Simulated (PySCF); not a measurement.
# La(NCS)3: forces at shaken geometries

Aim: move all atoms of relaxed La(NCS)3 at random and read energies and forces. The structure is generated, not taken from experiment.

Computed with PySCF 2.14.0. Level: PBE, La lcecp-1-SVP with ECP46, N def2-SVP, C def2-SVP, S def2-SVP; scalar-relativistic core potentials, no spin–orbit coupling.

5 further runs of the same task are left out: 2 for a known fault of the program, 3 that didn't finish.

### Step 1. The starting structure

10 atoms, charge 0, spin multiplicity 1.

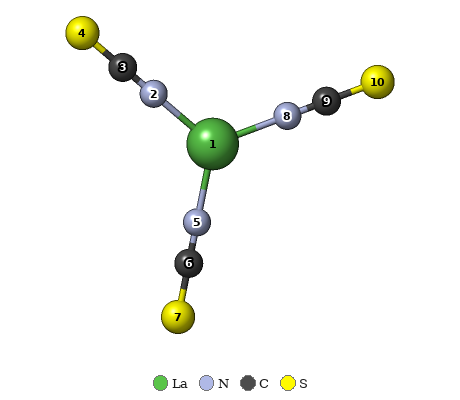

The geometry (lanthanum green, nitrogen light blue, carbon dark grey, sulfur yellow); atoms are numbered from 1 in the order of the file.

As a file:

```xyz
10
charge 0, multiplicity 1
La    0.00000    0.00000    0.00000
N     2.32510   -0.00002    0.00000
C     3.54437   -0.00003    0.00000
S     5.13386   -0.00004    0.00000
N    -1.16253    2.01361    0.00000
C    -1.77216    3.06953    0.00000
S    -2.56689    4.44607    0.00000
N    -1.16257   -2.01359    0.00000
C    -1.77221   -3.06950    0.00000
S    -2.56697   -4.44603    0.00000
```

Formal oxidation states: La +3. The 4f shell is empty and lies in the core potential. An earlier session relaxed this geometry at PBE, La lcecp-1-SVP with ECP46, N def2-SVP, C def2-SVP, S def2-SVP (singlet, point group D3h).

Its energy there is -1503.532135 Eh.

### Step 2. Atoms moved at random, σ = 0.15 Å

Input file run.py (the lines that set the calculation):

```python
mol = gto.M(atom='''
La     0.19023    -0.02833     0.02355
N      2.49690     0.02580     0.09452
C      3.55767     0.15184    -0.12701
S      5.02057    -0.05647     0.15261
N     -1.30491     1.89663     0.01499
C     -1.85832     3.01501    -0.12865
S     -2.81169     4.58092     0.17362
N     -1.09672    -2.11277     0.11995
C     -1.72143    -3.22781    -0.21426
S     -2.47230    -4.24483    -0.10931''',
    basis={'La': 'lcecp-1-SVP', 'N': 'def2-SVP', 'C': 'def2-SVP', 'S': 'def2-SVP'},
    ecp={'La': 'lcecp-1-SVP'},
    charge=0, spin=0)
mf = dft.RKS(mol, xc='PBE')
mf.grids.atom_grid = (50, 194)  # f atoms: unpruned, at least (60, 302)
mf = mf.density_fit()  # fitting sets: La AutoAux, N def2-universal-JKFIT, C def2-universal-JKFIT, S def2-universal-JKFIT
mf.conv_tol = 1e-08; mf.max_cycle = 55
mf.kernel(dm0)  # dm0: the density of the relaxed state
```

Launch:

```bash
> OMP_NUM_THREADS=4 python run.py
```

The program printed:

```text
init E= -1503.23528079265
  HOMO = -0.253798982053532  LUMO = -0.215473789378581  gap/eV = 1.04288
cycle= 1 E= -1502.923598572  delta_E= 0.312  |g|= 1.02  |ddm|= 2.01
  HOMO = -0.117579502929901  LUMO = -0.100389909886615  gap/eV = 0.46775
cycle= 2 E= -1499.72634723296  delta_E=  3.2  |g|= 3.12  |ddm|= 5.59
  HOMO = -0.152926704488932  LUMO = -0.13726631774333  gap/eV = 0.42614
cycle= 3 E= -1503.104263227  delta_E= -3.38  |g|= 0.656  |ddm|= 5.02
  HOMO = -0.203967669373155  LUMO = -0.106982919936448  gap/eV = 2.63909
cycle= 4 E= -1503.13763987407  delta_E= -0.0334  |g|= 0.587  |ddm|= 1.22
  HOMO = -0.205809805920343  LUMO = -0.136351527360472  gap/eV = 1.89006
cycle= 5 E= -1503.19450859965  delta_E= -0.0569  |g|= 0.387  |ddm|= 0.823
  HOMO = -0.205208647523403  LUMO = -0.129793224629217  gap/eV = 2.05216
cycle= 6 E= -1503.23304054487  delta_E= -0.0385  |g|= 0.0777  |ddm|= 0.419
  HOMO = -0.195496415812246  LUMO = -0.130661087833161  gap/eV = 1.76426
cycle= 7 E= -1503.23412573974  delta_E= -0.00109  |g|= 0.0612  |ddm|= 0.16
  HOMO = -0.196197453481562  LUMO = -0.130339731761628  gap/eV = 1.79208
cycle= 8 E= -1503.23524190954  delta_E= -0.00112  |g|= 0.0178  |ddm|= 0.0786
  HOMO = -0.197837870690763  LUMO = -0.130839557847817  gap/eV = 1.82312
cycle= 9 E= -1503.23534079673  delta_E= -9.89e-05  |g|= 0.00527  |ddm|= 0.0258
  HOMO = -0.19771483891089  LUMO = -0.13082570865394  gap/eV = 1.82015
cycle= 10 E= -1503.23534672725  delta_E= -5.93e-06  |g|= 0.00225  |ddm|= 0.00714
  HOMO = -0.197674026510313  LUMO = -0.130900160427747  gap/eV = 1.81701
cycle= 11 E= -1503.2353480666  delta_E= -1.34e-06  |g|= 0.00105  |ddm|= 0.00303
  HOMO = -0.197749896459091  LUMO = -0.130952253096079  gap/eV = 1.81766
cycle= 12 E= -1503.23534824786  delta_E= -1.81e-07  |g|= 0.000678  |ddm|= 0.00197
  HOMO = -0.197762244481852  LUMO = -0.13089720786221  gap/eV = 1.81949
cycle= 13 E= -1503.235348398  delta_E= -1.5e-07  |g|= 0.000198  |ddm|= 0.00109
  HOMO = -0.197744396482701  LUMO = -0.130907441036888  gap/eV = 1.81873
cycle= 14 E= -1503.23534841425  delta_E= -1.62e-08  |g|= 2.43e-05  |ddm|= 0.000321
  HOMO = -0.197742322018497  LUMO = -0.130908513820892  gap/eV = 1.81864
cycle= 15 E= -1503.23534841444  delta_E= -1.95e-10  |g|= 1.02e-05  |ddm|= 4.75e-05
  HOMO = -0.197741471682765  LUMO = -0.130908433264334  gap/eV = 1.81862
Extra cycle  E= -1503.23534841427  delta_E= 1.72e-10  |g|= 2.64e-05  |ddm|= 5.03e-05
converged SCF energy = -1503.23534841427
```

It took 8 s on 4 threads of Arm Neoverse V2, shared host.

Result: E = -1503.235348 Eh (+8.076 eV from the relaxed state), HOMO -5.38 eV, LUMO -3.56 eV, Mulliken charge on La1 +1.25 e, largest force component 33.185 eV/Å. The large-core potential holds the 4f shell empty.

```csv
atom,Fx,Fy,Fz (eV/Å)
La1,-2.121,-1.143,0.220
N2,-18.084,-0.906,1.760
C3,11.948,0.976,-1.735
S4,6.608,-0.042,-0.100
N5,-1.031,3.126,-1.030
C6,-1.284,0.934,2.253
S7,2.863,-4.516,-1.246
N8,-0.411,-2.022,-2.455
C9,22.779,33.185,0.633
S10,-21.268,-29.593,1.701
```

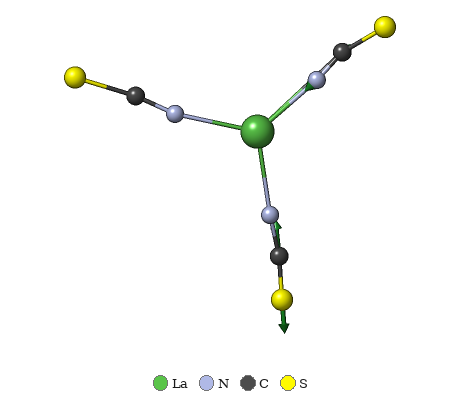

Forces as arrows, the longest for the largest force.

### Step 3. Atoms moved at random, σ = 0.03 Å

Input file run.py (the lines that set the calculation):

```python
mol = gto.M(atom='''
La    -0.03594    -0.03473    -0.02254
N      2.30628    -0.00200     0.02973
C      3.55165     0.03417     0.01946
S      5.09056    -0.04238    -0.04463
N     -1.15246     2.02216    -0.01653
C     -1.77379     3.07004     0.04501
S     -2.50289     4.47728    -0.03807
N     -1.14241    -1.97193     0.01067
C     -1.77984    -3.08283     0.03128
S     -2.56116    -4.46979    -0.01439''',
    basis={'La': 'lcecp-1-SVP', 'N': 'def2-SVP', 'C': 'def2-SVP', 'S': 'def2-SVP'},
    ecp={'La': 'lcecp-1-SVP'},
    charge=0, spin=0)
mf = dft.RKS(mol, xc='PBE')
mf.grids.atom_grid = (50, 194)  # f atoms: unpruned, at least (60, 302)
mf = mf.density_fit()  # fitting sets: La AutoAux, N def2-universal-JKFIT, C def2-universal-JKFIT, S def2-universal-JKFIT
mf.conv_tol = 1e-08; mf.max_cycle = 55
mf.kernel(dm0)  # dm0: the density of the relaxed state
```

Launch:

```bash
> OMP_NUM_THREADS=4 python run.py
```

The program printed:

```text
init E= -1503.49944548322
  HOMO = -0.233231825171956  LUMO = -0.144621778501271  gap/eV = 2.41120
cycle= 1 E= -1503.48610214861  delta_E= 0.0133  |g|= 0.326  |ddm|= 0.566
  HOMO = -0.206818957479155  LUMO = -0.0836761429114081  gap/eV = 3.35089
cycle= 2 E= -1503.03654659369  delta_E= 0.45  |g|= 1.25  |ddm|= 1.59
  HOMO = -0.215463715094534  LUMO = -0.120610258061564  gap/eV = 2.58109
cycle= 3 E= -1503.50966585919  delta_E= -0.473  |g|= 0.195  |ddm|= 1.22
  HOMO = -0.216890827667779  LUMO = -0.12031955975084  gap/eV = 2.62784
cycle= 4 E= -1503.51936797275  delta_E= -0.0097  |g|= 0.0574  |ddm|= 0.215
  HOMO = -0.217917772535818  LUMO = -0.122636706661783  gap/eV = 2.59273
cycle= 5 E= -1503.51972726081  delta_E= -0.000359  |g|= 0.0433  |ddm|= 0.0895
  HOMO = -0.217946749580356  LUMO = -0.12200597310369  gap/eV = 2.61068
cycle= 6 E= -1503.52025942559  delta_E= -0.000532  |g|= 0.00797  |ddm|= 0.0474
  HOMO = -0.217772925897465  LUMO = -0.121940168470761  gap/eV = 2.60774
cycle= 7 E= -1503.52027405792  delta_E= -1.46e-05  |g|= 0.00264  |ddm|= 0.00963
  HOMO = -0.217759032186297  LUMO = -0.121935855052196  gap/eV = 2.60748
cycle= 8 E= -1503.52027553838  delta_E= -1.48e-06  |g|= 0.00117  |ddm|= 0.00316
  HOMO = -0.217761002801117  LUMO = -0.121903803514124  gap/eV = 2.60841
cycle= 9 E= -1503.52027592259  delta_E= -3.84e-07  |g|= 0.000351  |ddm|= 0.00127
  HOMO = -0.217755982625977  LUMO = -0.121899383047311  gap/eV = 2.60839
cycle= 10 E= -1503.52027594858  delta_E= -2.6e-08  |g|= 0.000236  |ddm|= 0.000567
  HOMO = -0.21775438761525  LUMO = -0.121896347861498  gap/eV = 2.60843
cycle= 11 E= -1503.52027596453  delta_E= -1.6e-08  |g|= 2.49e-05  |ddm|= 0.000235
  HOMO = -0.217754873907849  LUMO = -0.121899529271163  gap/eV = 2.60836
cycle= 12 E= -1503.52027596467  delta_E= -1.46e-10  |g|= 1.3e-05  |ddm|= 5.51e-05
  HOMO = -0.217755418919624  LUMO = -0.121895626025414  gap/eV = 2.60848
Extra cycle  E= -1503.52027596424  delta_E= 4.36e-10  |g|= 3.54e-05  |ddm|= 6.88e-05
converged SCF energy = -1503.52027596424
```

Run time: 7.1 s. Hardware: 4 threads of Arm Neoverse V2, shared host.

It gives: E = -1503.520276 Eh (+0.323 eV from the relaxed state), HOMO -5.93 eV, LUMO -3.32 eV, Mulliken charge on La1 +1.25 e, largest force component 4.667 eV/Å. The large-core potential holds the 4f shell empty.

```csv
atom,Fx,Fy,Fz (eV/Å)
La1,0.883,1.170,-0.028
N2,1.722,0.233,0.065
C3,-4.337,-0.380,-0.059
S4,2.374,0.082,-0.013
N5,-0.220,-0.099,0.332
C6,0.400,-0.120,-0.548
S7,-0.220,0.148,0.226
N8,-2.713,-4.667,0.206
C9,1.845,3.135,-0.290
S10,0.266,0.498,0.109
```

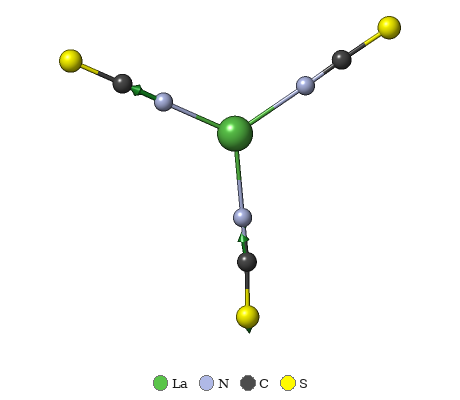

Forces as arrows, the longest for the largest force.

### Step 4. Atoms moved at random, σ = 0.03 Å

Input file run.py (the lines that set the calculation):

```python
mol = gto.M(atom='''
La    -0.00125     0.00100     0.01752
N      2.30055    -0.03483     0.00212
C      3.53425    -0.01881     0.04046
S      5.13860    -0.00008    -0.06322
N     -1.18368     2.01870     0.00576
C     -1.73206     3.08295    -0.00705
S     -2.58197     4.49008    -0.03599
N     -1.13002    -1.97196     0.03070
C     -1.78072    -3.06578     0.01117
S     -2.56372    -4.50126    -0.00147''',
    basis={'La': 'lcecp-1-SVP', 'N': 'def2-SVP', 'C': 'def2-SVP', 'S': 'def2-SVP'},
    ecp={'La': 'lcecp-1-SVP'},
    charge=0, spin=0)
mf = dft.RKS(mol, xc='PBE')
mf.grids.atom_grid = (50, 194)  # f atoms: unpruned, at least (60, 302)
mf = mf.density_fit()  # fitting sets: La AutoAux, N def2-universal-JKFIT, C def2-universal-JKFIT, S def2-universal-JKFIT
mf.conv_tol = 1e-08; mf.max_cycle = 55
mf.kernel(dm0)  # dm0: the density of the relaxed state
```

Launch:

```bash
> OMP_NUM_THREADS=4 python run.py
```

The program printed:

```text
init E= -1503.43033227721
  HOMO = -0.244895988754655  LUMO = -0.150814063419944  gap/eV = 2.56010
cycle= 1 E= -1503.50385267645  delta_E= -0.0735  |g|= 0.236  |ddm|= 0.458
  HOMO = -0.203252398572534  LUMO = -0.122749490082871  gap/eV = 2.19060
cycle= 2 E= -1503.34626748378  delta_E= 0.158  |g|= 0.753  |ddm|= 1.01
  HOMO = -0.214133299473715  LUMO = -0.128195620052523  gap/eV = 2.33848
cycle= 3 E= -1503.51829123021  delta_E= -0.172  |g|= 0.102  |ddm|= 0.791
  HOMO = -0.215342381068542  LUMO = -0.126463082491302  gap/eV = 2.41853
cycle= 4 E= -1503.52071127195  delta_E= -0.00242  |g|= 0.0361  |ddm|= 0.111
  HOMO = -0.21704695846859  LUMO = -0.127980984612787  gap/eV = 2.42361
cycle= 5 E= -1503.52096846588  delta_E= -0.000257  |g|= 0.0146  |ddm|= 0.0379
  HOMO = -0.216912666556607  LUMO = -0.127643488037831  gap/eV = 2.42914
cycle= 6 E= -1503.52100058879  delta_E= -3.21e-05  |g|= 0.0101  |ddm|= 0.0236
  HOMO = -0.21658057271594  LUMO = -0.128026442923062  gap/eV = 2.40968
cycle= 7 E= -1503.5210288259  delta_E= -2.82e-05  |g|= 0.00278  |ddm|= 0.013
  HOMO = -0.216599139477176  LUMO = -0.127800848384442  gap/eV = 2.41632
cycle= 8 E= -1503.52103192938  delta_E= -3.1e-06  |g|= 0.00079  |ddm|= 0.00404
  HOMO = -0.216606084776784  LUMO = -0.127793547266392  gap/eV = 2.41671
cycle= 9 E= -1503.52103203012  delta_E= -1.01e-07  |g|= 0.000454  |ddm|= 0.000932
  HOMO = -0.216608937477715  LUMO = -0.127796839741174  gap/eV = 2.41670
cycle= 10 E= -1503.5210320822  delta_E= -5.21e-08  |g|= 0.000152  |ddm|= 0.000532
  HOMO = -0.216604811095835  LUMO = -0.12780055209464  gap/eV = 2.41649
cycle= 11 E= -1503.52103208925  delta_E= -7.06e-09  |g|= 4.01e-05  |ddm|= 0.000195
  HOMO = -0.216605816560933  LUMO = -0.127795183314775  gap/eV = 2.41666
Extra cycle  E= -1503.52103208561  delta_E= 3.65e-09  |g|= 0.000113  |ddm|= 0.000174
converged SCF energy = -1503.52103208561
```

Wall time 6.7 s (4 threads of Arm Neoverse V2, shared host).

Read off: E = -1503.521032 Eh (+0.302 eV from the relaxed state), HOMO -5.89 eV, LUMO -3.48 eV, Mulliken charge on La1 +1.28 e, largest force component 3.900 eV/Å. The large-core potential holds the 4f shell empty.

```
atom      Fx      Fy  Fz (eV/Å)
 La1   0.020   0.430     -0.004
  N2   1.557   0.023      0.328
  C3  -0.423  -0.015     -0.589
  S4  -0.845  -0.010      0.265
  N5   0.947  -1.388      0.036
  C6  -2.088   3.015     -0.083
  S7   1.113  -1.564      0.046
  N8  -2.418  -3.900     -0.085
  C9   1.185   1.519      0.085
 S10   0.952   1.889      0.001
```

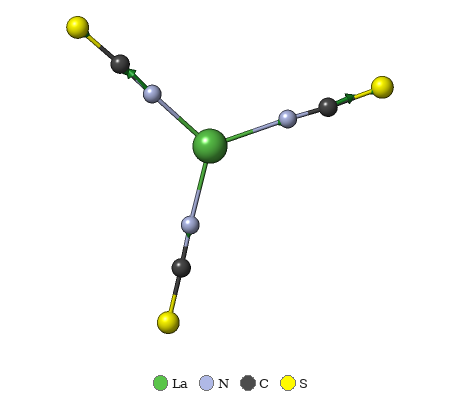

Forces as arrows, the longest for the largest force.

### Step 5. The displacements side by side

| σ (Å) | energy rise (eV) | harmonic estimate −½ F·u (eV) | largest force component (eV/Å) |
| --- | --- | --- | --- |
| 0.15 | 8.076 | 9.031 | 33.18 |
| 0.03 | 0.323 | 0.315 | 4.67 |
| 0.03 | 0.302 | 0.292 | 3.90 |

Every displacement raises the energy. For a harmonic well the rise equals −½ F·u; the two differ by at most 12 % here (a move with σ = 0.15 Å), from anharmonicity, the grid and the small forces left at the relaxed point. The bases are small and lack diffuse functions. Spin–orbit coupling is left out.
